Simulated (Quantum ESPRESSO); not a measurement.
# Be2Al (hypothetical): pressure against volume, fitted and tested on a withheld row

System: Be2Al (hypothetical), 2 Be and 1 Al in the cell, space group Fm-3m. From the study “Be2Al (hypothetical, Fm-3m): phonons against volume”.

Method: DFT PBEsol, scalar-relativistic, plane waves, GBRV ultrasoft pseudopotentials (Quantum ESPRESSO 7.5). Settings shared by all rows: cutoff 45 Ry, 12×12×12 k-mesh, Marzari-Vanderbilt occupations, smearing width 0.02 Ry, SCF threshold 1.00e-12 Ry. Imaginary modes appear at V/V0 = 0.97, 0.985, 1, 1.015, 1.03 and 1.05, so too few stable volumes remain for a free-energy fit. The supercell is small, so only a few wavevectors are exact. In a metal soft modes also hang on the k-mesh and the smearing, which were not converged here.

Each row is one run; the cell is scaled evenly and the fractional positions agree within 0.0002.

Computed values, one withheld (times on 8 MPI ranks of Arm Neoverse V2, shared host):

| volume (Å³/atom) | pressure (GPa) | time |
| --- | --- | --- |
| 13.049 | 2.652 | 2.7 s |
| 13.25 | 1.346 | 2.9 s |
| 13.452 | ? | 3 s |
| 13.654 | -1.013 | 2.9 s |
| 13.856 | -2.076 | 2.9 s |
| 14.125 | -3.386 | 2.8 s |

Q: What pressure should the row at volume = 13.452 Å³/atom hold? Fit a suitable law to the other rows.

**Law.** The bulk modulus is B = −dP/d ln V, and it changes with volume, so the pressure is fitted as a parabola in u = ln(V/13.654). In symbols, P = c0 + c1 u + c2 u², with pressure in GPa.

**Fit.** Least squares on 5 rows gives c0 = -1.01361, c1 = -74.5751 and c2 = 137.826.

```
volume (Å³/atom)          u  computed      fit  computed − fit
          13.049  -0.045321     2.652   2.6493          0.0027
           13.25  -0.030035     1.346   1.3506         -0.0046
          13.654          0    -1.013  -1.0136          0.0006
          13.856   0.014686    -2.076  -2.0791          0.0031
          14.125   0.033914    -3.386  -3.3842         -0.0018
```

At V = 13.654, where u = 0, the slope gives B = −dP/d ln V = 74.6 GPa. The fit crosses zero pressure at u = -0.0133, V = 13.47 Å³/atom.

**Prediction.** At volume = 13.452 Å³/atom, u = -0.014905, so the law predicts 0.1285 GPa. The computed value is 0.126 GPa, 0.0025 below the prediction. The row lies between fitted rows, so this is an interpolation. The miss is about equal to the rms residual of the fit, 0.0029.

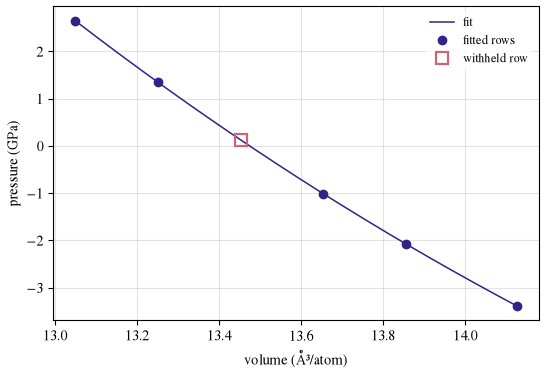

The rows, the fitted law and the withheld row.

[Logs are printed without paths, hosts, clocks, repeated set-up lines and the standing remarks that a program may print on its own settings, such as how far it seeks lower states.]

[Hosts, paths, dates, database ids (printed as entryN), source tags and the programs' standing remarks are cut or masked in the printed files.]

[A step with changed settings may run another functional than the one named; its input shows which.]
